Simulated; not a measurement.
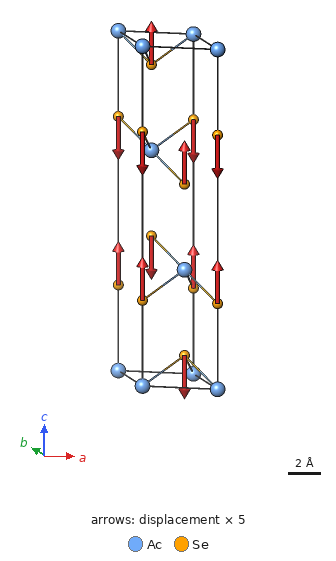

A relaxation of solid AcSe2 (built on the CdCl2 type) (coarse preliminary run). The starting structure is drawn; red arrows show the displacements (the part carried along by the change of the cell is left out), 5 times their true length.

Style: ball-and-stick. Shown: the conventional cell (3 times the calculation's cell), slightly off an axis. Lengths and directions refer to the drawn axes.

These are results of DFT PBEsol, scalar-relativistic, plane waves, PAW, not measurements. Set-up: plane-wave cutoff 600 eV; k-point mesh 4 × 4 × 4; occupations gaussian; smearing width 0.05 eV; no spin polarisation; cell relaxed at fixed volume; force threshold 0.04 eV/Å; at most 40 steps.

Describe the change and its energy.

The largest moves relative to the cell, 0.58 Å, are those of Se atoms. Ac stays in place. The drawn cell changes at constant volume: a = b 4.939 → 4.645 Å (−6.0 %), c 22.399 → 25.325 Å (+13.1 %). Among the contacts that change: Ac–Se 3.384 → 3.061 Å. Among the angles between lasting bonds that change: Ac–Se–Ac 93.7° → 98.7°, Se–Ac–Se 93.7° → 98.7°, Se–Ac–Se 86.3° → 81.3°. The space group stays R-3m (No. 166). Over 7 accepted moves (8 points after the start) the energy falls by 334 meV per atom. The largest force component goes from 1.5 to 0.0027 eV/Å. Pressure: −6.30 GPa at the start and −0.06 GPa at the end. The SCF was repeated once at an unchanged geometry on a basis and grid sized afresh for the cell, which shifted the energy by less than 0.05 meV per atom at most.

The PBEsol fixed-volume relaxation behind this (3 atoms in its input) took 18 s (wall time) on 4 threads of Arm Neoverse V2. The command was `dft run input.yaml --threads 4 --pin off --max-ram 8192MiB --backend cpu --events-out ev --progress --plain --runs-dir out`. The host was shared, so the time is rough. The program was a development build.
